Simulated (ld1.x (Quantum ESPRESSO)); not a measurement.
# Au: generating and testing a PAW potential

Task: generate the file, and judge it by its errors in other configurations, its logarithmic derivatives, its ghosts and its cutoff.

The numbers are computed with ld1.x (Quantum ESPRESSO) 7.5 (PBEsol, scalar-relativistic, spin-unpolarised reference atom).

### 1 The atom and the settings

The settings as typed:

```
element                 : gold (Au, Z = 79)
type                    : PAW
frozen core             : [Xe] 4f14
valence charge          : 11
reference configuration : 5d10 6s0 6p0 (charge +1)
partial waves           : 6s (bound, empty): rcut 1.40, rcutus 1.80 bohr; 6s channel at -0.6 Ry: rcut 1.40, rcutus 1.80 bohr; 6p (bound, empty): rcut 2.15, rcutus 2.75 bohr; 6p channel at 1.4 Ry: rcut 2.15, rcutus 2.75 bohr; 5d (bound): rcut 1.20, rcutus 1.35 bohr; 5d channel at -0.5 Ry: rcut 1.20, rcutus 1.35 bohr
local potential         : all-electron potential smoothed inside 1.10 bohr (lloc = -1)
core correction         : Bessel-smoothed model core inside 0.65 bohr
augmentation charge     : PSQ, inside the norm-conserving radii
```

### 2 Generating the potential

Input file Au.in:

```
 &input
   title='Au', zed=79., rel=1, dft='PBESOL', iswitch=3,
   config='[Xe] 4f14 5d10 6s0 6p0',
   nld=3, rlderiv=3.00, eminld=-3.0, emaxld=5.0, deld=0.02
 /
 &inputp
   pseudotype=3, lpaw=.true., tm=.true., lloc=-1, rcloc=1.10,
   nlcc=.true., new_core_ps=.true., rcore=0.65,
   which_augfun='PSQ', rmatch_augfun_nc=.true.,
   file_pseudopw='Au.UPF', file_wfcaegen='ae.wfc', file_wfcncgen='nc.wfc', file_beta='beta', file_chi='chi', file_wfcusgen='us.wfc'
 /
6
6S  1  0   0.00   0.00  1.40  1.80  0.0
6S  1  0   0.00  -0.60  1.40  1.80  0.0
6P  2  1   0.00   0.00  2.15  2.75  0.0
6P  2  1   0.00   1.40  2.15  2.75  0.0
5D  3  2  10.00   0.00  1.20  1.35  0.0
5D  3  2   0.00  -0.50  1.20  1.35  0.0
 &test
   configts(1)='5d10 6s0 6p0'
 /
```

The run is started by

```sh
$ ld1.x < Au.in > Au.out
```

The output, Au.out (without the banner and most projector matrices):

```text
     Program LD1 v.7.5
     --------------------------- All-electron run ----------------------------

     Au
     scalar relativistic calculation

     atomic number is 79.00
     dft =PBESOL   lsd =0 sic =0 latt =0  beta=0.20 tr2=1.0E-14
     Exchange-correlation= PBESOL
                           (   1   4  10   8   0   0   0)
     mesh =1279 r(mesh) = 100.03820 a.u. xmin = -7.00 dx = 0.01250
     1 Ry =  13.60569312 eV, c = 137.03599908

     n l     nl                  e(Ry)          e(Ha)          e(eV)
     1 0     1S 1( 2.00)     -5936.3828     -2968.1914    -80768.6022
     2 0     2S 1( 2.00)     -1047.9269      -523.9635    -14257.7724
     2 1     2P 1( 6.00)      -905.9985      -452.9992    -12326.7376
     3 0     3S 1( 2.00)      -247.7971      -123.8985     -3371.4509
     3 1     3P 1( 6.00)      -206.6411      -103.3206     -2811.4959
     4 0     4S 1( 2.00)       -54.2455       -27.1227      -738.0470
     4 1     4P 1( 6.00)       -40.7518       -20.3759      -554.4564
     3 2     3D 1(10.00)      -162.6964       -81.3482     -2213.5974
     5 0     5S 1( 2.00)        -8.5955        -4.2978      -116.9480
     5 1     5P 1( 6.00)        -5.0250        -2.5125       -68.3682
     4 2     4D 1(10.00)       -24.5638       -12.2819      -334.2074
     4 3     4F 1(14.00)        -6.5894        -3.2947       -89.6538
     5 2     5D 1(10.00)        -1.1287        -0.5643       -15.3565
     6 0     6S 1( 0.00)        -0.9720        -0.4860       -13.2242
     6 1     6P 1( 0.00)        -0.4861        -0.2430        -6.6134

     final scf error:  6.0E-15 reached in  33 iterations

     Etot =  -38012.537066 Ry,  -19006.268533 Ha, -517186.914143 eV

     Ekin =   42539.440741 Ry,   21269.720370 Ha,  578778.576343 eV
     Encl =  -94560.764801 Ry,  -47280.382401 Ha,-1286564.747364 eV
     Eh   =   14722.459059 Ry,    7361.229530 Ha,  200309.259977 eV
     Exc  =    -713.672064 Ry,    -356.836032 Ha,   -9710.003099 eV

     normalization and overlap integrals

     s(1S/1S) =  1.000000  <r> =   0.0169  <r2> =    0.0004  r(max) =   0.0104
     s(2S/2S) =  1.000000  <r> =   0.0711  <r2> =    0.0060  r(max) =   0.0604
     s(2P/2P) =  1.000000  <r> =   0.0643  <r2> =    0.0050  r(max) =   0.0501
     s(3S/3S) =  1.000000  <r> =   0.1839  <r2> =    0.0387  r(max) =   0.1704
     s(3P/3P) =  1.000000  <r> =   0.1852  <r2> =    0.0398  r(max) =   0.1683
     s(4S/4S) =  1.000000  <r> =   0.4071  <r2> =    0.1870  r(max) =   0.3841
     s(4P/4P) =  1.000000  <r> =   0.4337  <r2> =    0.2138  r(max) =   0.4038
     s(3D/3D) =  1.000000  <r> =   0.1677  <r2> =    0.0329  r(max) =   0.1378
     s(5S/5S) =  1.000000  <r> =   0.9271  <r2> =    0.9647  r(max) =   0.8441
     s(5P/5P) =  1.000000  <r> =   1.0735  <r2> =    1.3047  r(max) =   0.9565
     s(4D/4D) =  1.000000  <r> =   0.4585  <r2> =    0.2429  r(max) =   0.4088
     s(4F/4F) =  1.000000  <r> =   0.4988  <r2> =    0.3017  r(max) =   0.3746
     s(5D/5D) =  1.000000  <r> =   1.5740  <r2> =    2.9519  r(max) =   1.2129
     s(6S/6S) =  1.000000  <r> =   2.6254  <r2> =    7.8201  r(max) =   2.2379
     s(6P/6P) =  1.000000  <r> =   3.6391  <r2> =   15.1674  r(max) =   2.9834

     ------------------------ End of All-electron run ------------------------

     --------------------- Generating PAW atomic setup --------------------

      Generating local potential from pseudized AE potential:
      Matching radius rcloc =   1.1000

      Local pseudo, rcloc= 1.111 Estimated cut-off energy=    20.23 Ry

      Computing core charge for nlcc:

       r > 0.66 : true rho core
      Core charge pseudized with two Bessel functions
      Integrated core pseudo-charge :  43.58
      Wfc-us  6S rcutus= 1.787  Estimated cut-off energy=    37.08 Ry
      Wfc-us  6S rcutus= 1.787  Estimated cut-off energy=    37.43 Ry
      Wfc-us  6P rcutus= 2.733  Estimated cut-off energy=     9.82 Ry
      Wfc-us  6P rcutus= 2.733  Estimated cut-off energy=    13.86 Ry
      Wfc-us  5D rcutus= 1.357  Estimated cut-off energy=    61.05 Ry
      Wfc-us  5D rcutus= 1.357  Estimated cut-off energy=    62.34 Ry

     Required augmentation: PSQ   radius:    2.750000

     Q pseudized with Bessel functions
     Expected ecutrho=     285.7192 due to l1=  2   l2=  2

     Estimated PAW energy = -763.699315 Ryd

     The PAW screened D coefficients
    14.49779    17.02533     0.00000     0.00000     0.00000     0.00000
    17.02533    19.99848     0.00000     0.00000     0.00000     0.00000
     0.00000     0.00000     0.45032     0.67029     0.00000     0.00000
     0.00000     0.00000     0.67029     1.03084     0.00000     0.00000
     0.00000     0.00000     0.00000     0.00000     1.52668     1.19074
     0.00000     0.00000     0.00000     0.00000     1.19074     0.92953

     The PAW descreened D coefficients (US)
    -2.70175    -3.14001     0.00000     0.00000     0.00000     0.00000
    -3.14001    -3.64958     0.00000     0.00000     0.00000     0.00000
     0.00000     0.00000     0.96395     1.13618     0.00000     0.00000
     0.00000     0.00000     1.13618     1.24694     0.00000     0.00000
     0.00000     0.00000     0.00000     0.00000     1.19605     0.90719
     0.00000     0.00000     0.00000     0.00000     0.90719     0.68925

     ------------------- End of pseudopotential generation -------------------

     [... the all-electron block is printed once more ...]


     Computing logarithmic derivative in   3.00213

       Warning: n=1, l=0 expected 0 nodes, found 1
       Setting wfc to zero for this iteration
       (This warning will only be printed once per wavefunction)

       Zero norm: self consistency problem; state:  2 (l=  0, j=0.0)
     Computing logarithmic derivative in   3.00213
     Computing the partial wave expansion
     R is outside the sphere for l=    0 j= 0.00
     R is outside the sphere for l=    0 j= 0.00
     R is outside the sphere for l=    1 j= 0.00
     R is outside the sphere for l=    1 j= 0.00
     R is outside the sphere for l=    2 j= 0.00
     R is outside the sphere for l=    2 j= 0.00

     ---------------------- Testing the pseudopotential ----------------------

     Au
     scalar relativistic calculation

     atomic number is 79.00   valence charge is 11.00
     dft = SLA  PW   PSX  PSC   lsd =0 sic =0 latt =0  beta=0.20 tr2=1.0E-14
     mesh =1279 r(mesh) = 100.03820 xmin = -7.00 dx = 0.01250

     n l     nl             e AE (Ry)        e PS (Ry)    De AE-PS (Ry)
     3 2     5D   1(10.00)       -1.12868       -1.12869        0.00001
     1 0     6S   1( 0.00)       -0.97196       -0.97196        0.00000
     2 1     6P   1( 0.00)       -0.48608       -0.48608        0.00000

     eps = 9.0E-18  iter =  4

     Etot =  -38012.537066 Ry,  -19006.268533 Ha, -517186.914143 eV
     Etotps =  -763.699357 Ry,    -381.849678 Ha,  -10390.659086 eV

     Ekin =     161.752786 Ry,      80.876393 Ha,    2200.758761 eV
     Encl =    -269.564818 Ry,    -134.782409 Ha,   -3667.616191 eV
     Ehrt =      57.784720 Ry,      28.892360 Ha,     786.201171 eV
     Ecxc =    -713.672045 Ry,    -356.836022 Ha,   -9710.002828 eV
     (Ecc =    -190.431927 Ry,     -95.215963 Ha,   -2590.958358 eV)

     ---------------------- End of pseudopotential test ----------------------
```

It took 3.2 s on 1 thread of Neoverse-V1, shared host. (Generation and the later configuration tests together.)

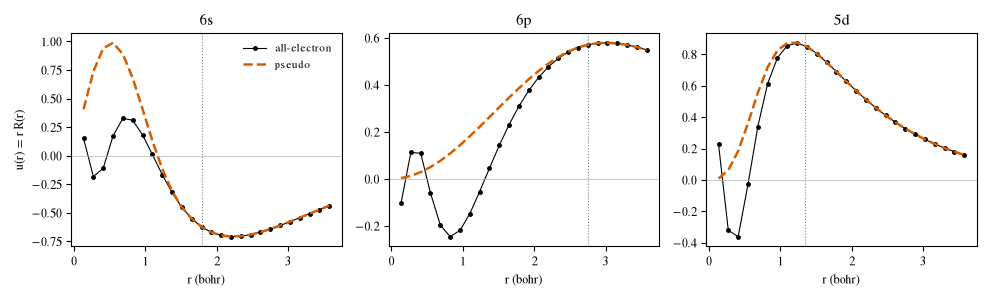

All-electron and pseudo partial waves (6s, 6p, 5d), with the matching radii dotted. The curves join 26 sampled radii, too few to resolve the innermost nodes.

(Continued in part 2 of 2.)
